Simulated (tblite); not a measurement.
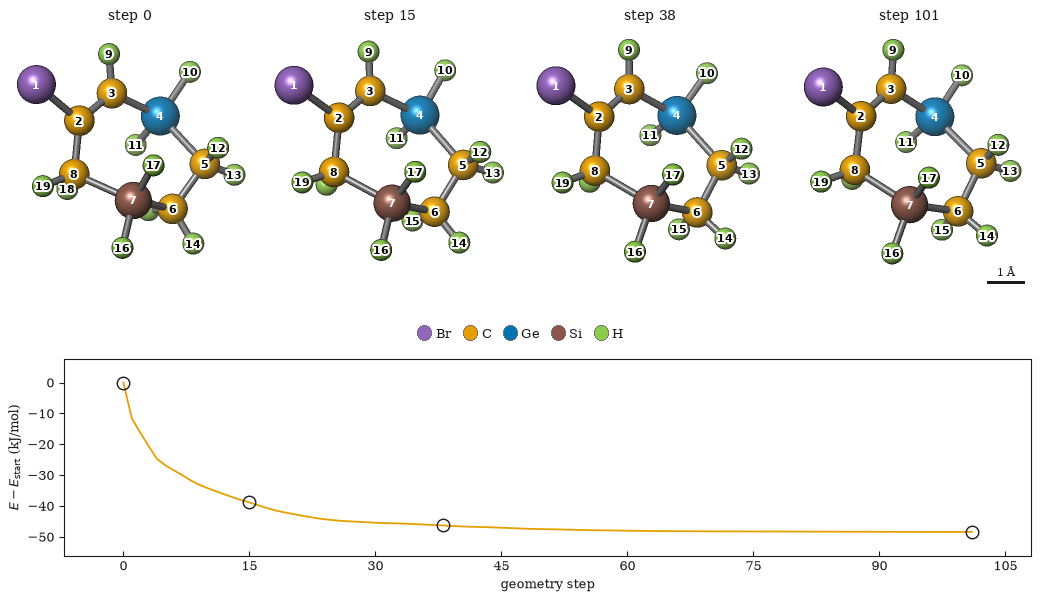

Frames of a relaxation of C5H11BrGeSi, marked on the history of the run. The picture is a ball-and-stick view, seen from a free direction.

These are results of GFN2-xTB geometry optimisation, gas phase in tblite, not measurements. 

**Describe the path.**

Over 101 geometry steps the energy falls by 48.4 kJ/mol. The largest moves after the best rigid fit, 0.68 Å, are those of H14 and H15. Largest moves by element: H 0.68 Å, Br 0.38 Å, C 0.23 Å, Ge 0.17 Å, Si 0.15 Å. Some distances before and after: Ge4–Si7 3.533 → 3.649 Å, Si7–C8 1.870 → 1.922 Å, C6–Si7 1.859 → 1.903 Å, C2–C3 1.364 → 1.323 Å. Bond angles that change, for instance: Ge4–C5–C6 103.8° → 114.5°, H12–C5–H13 112.7° → 106.6°, C5–Ge4–H11 104.4° → 110.3°. Among other motions, torsion angles change about C6–Si7 by about 35°, C5–C6 by about 20°. From step 0 to 15: H15 moves most (0.31 Å), energy −38.8 kJ/mol. From step 15 to 38: H14 moves most (0.33 Å), energy −7.44 kJ/mol. From step 38 to 101: Br1 moves most (0.27 Å), energy −2.11 kJ/mol.

Cost: the GFN2-xTB geometry optimisation behind this (19 atoms in its input) needed 1.1 s (wall time) on one thread of Arm Neoverse V1, with a peak memory of 0.18 GiB. The host was shared, so the time is rough.
